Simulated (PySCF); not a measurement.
**NMR shielding calculation of C₂H₃F₅OSi**

System: C₂H₃F₅OSi, SMILES O[SiH2]C(F)(F)C(F)(F)F.
Method: GIAO B97-D/pcSseg-1 NMR shielding, non-relativistic, gas phase (PySCF 2.14.0).

Some settings of this run were made unusual or wrong on purpose. The geometry comes from this level: GFN2-xTB, altered. Figures and captions count atoms from 1; the log counts them from 0 in places.

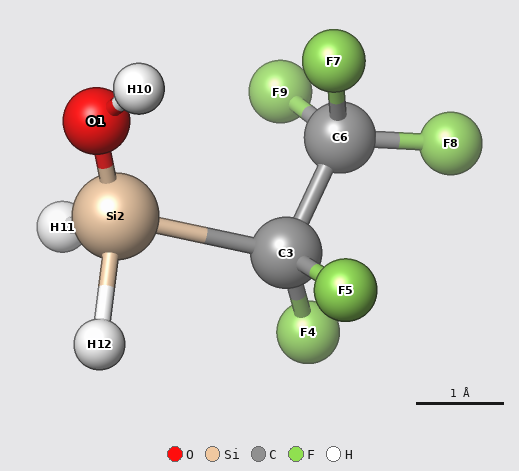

The input geometry (ball-and-stick view, seen at a tilt; atoms are numbered from 1 in the order of the input). Bond lengths as drawn: C–C 1.53 Å, C–F 1.33 to 1.37 Å, C–Si 2.08 Å, H–O 0.96 Å, H–Si 1.56 to 1.62 Å and O–Si 1.28 Å.

The input
```
{"job": {"kind": "nmr", "xc": "B97-D", "basis": "pcSseg-1", "pop": false, "scf": {"max_cycle": 97}}, "charge": 0, "multiplicity": 1}
O      1.868972     0.226671     0.937730
Si     1.329870    -0.654699     0.176212
C     -0.483485    -0.165534    -0.721701
F     -1.284303    -1.150872    -1.208996
F     -0.249011     0.675394    -1.773744
C     -1.278797     0.620261     0.317647
F     -0.587597     1.710417     0.691841
F     -2.476703     1.034659    -0.086893
F     -1.461453    -0.116533     1.420518
H      1.975813     1.162913     0.777262
H      0.841203    -1.968744     0.867437
H      1.941464    -1.154276    -1.232961
```

The first line tells a small driver script what to run in PySCF; the rest is the geometry in Å.

Run on 1 CPU thread, shared host.

Command:
```bash
OMP_NUM_THREADS=1 python <driver script> task.json out
```

Log
```
final grid: 119688 points
cycle   1  E = -941.0386069447  dE =  1.878e+00  |g| = 1.507e+00  |ddm| = 3.210e+00
cycle   2  E = -940.0212227420  dE =  1.017e+00  |g| = 2.912e+00  |ddm| = 2.383e+00
cycle   3  E = -941.3797103435  dE = -1.358e+00  |g| = 2.016e-01  |ddm| = 1.845e+00
cycle   4  E = -941.3869187822  dE = -7.208e-03  |g| = 1.150e-01  |ddm| = 2.894e-01
cycle   5  E = -941.3894385623  dE = -2.520e-03  |g| = 3.182e-02  |ddm| = 9.210e-02
cycle   6  E = -941.3896164230  dE = -1.779e-04  |g| = 9.550e-03  |ddm| = 2.865e-02
cycle   7  E = -941.3896309474  dE = -1.452e-05  |g| = 2.422e-03  |ddm| = 9.427e-03
cycle   8  E = -941.3896319398  dE = -9.924e-07  |g| = 8.058e-04  |ddm| = 2.331e-03
cycle   9  E = -941.3896320367  dE = -9.697e-08  |g| = 3.029e-04  |ddm| = 6.044e-04
cycle  10  E = -941.3896320499  dE = -1.313e-08  |g| = 5.748e-05  |ddm| = 2.111e-04
cycle  11  E = -941.3896320505  dE = -5.848e-10  |g| = 2.254e-05  |ddm| = 7.566e-05
converged SCF energy = -941.3896320505

GIAO shielding tensors (ppm)
atom      isotropic    diamagn.    paramagn.     s11        s22        s33       span
  0 O      304.677     387.195     -82.519    275.429    304.431    334.170     58.741
  1 Si     397.071     883.754    -486.682    341.293    350.323    499.597    158.304
  2 C       50.983     248.538    -197.556     30.826     59.188     62.934     32.108
  3 F      309.164     472.487    -163.323    201.916    327.069    398.506    196.589
  4 F      314.291     474.446    -160.155    197.781    340.528    404.563    206.782
  5 C       48.867     245.305    -196.438     42.701     48.080     55.820     13.118
  6 F      258.580     476.110    -217.530    182.571    258.281    334.888    152.317
  7 F      264.430     470.305    -205.875    189.401    264.881    339.008    149.607
  8 F      249.419     474.814    -225.395    172.879    250.287    325.091    152.212
  9 H       28.739      29.669      -0.930     20.648     25.221     40.346     19.698
 10 H       25.678      28.042      -2.365     23.023     24.617     29.394      6.371
 11 H       25.321      27.404      -2.083     22.154     24.683     29.126      6.971
```

Outcome

```csv
quantity,value
outcome,converged
total energy,−941.389632 hartree
HOMO,−6.72 eV
LUMO,−1.08 eV
dipole moment,4.02 D
"isotropic shielding, O",304.7 ppm
"isotropic shielding, Si",397.1 ppm
"isotropic shielding, C",48.9 to 51.0 ppm
"isotropic shielding, F",249.4 to 314.3 ppm
"isotropic shielding, H",25.3 to 28.7 ppm
wall time,80 s
peak memory,0.92 GiB
```

Diagnosis

Some settings of this run were drawn to be unusual or wrong. It converged; results that depend on the unusual settings are not reference values.
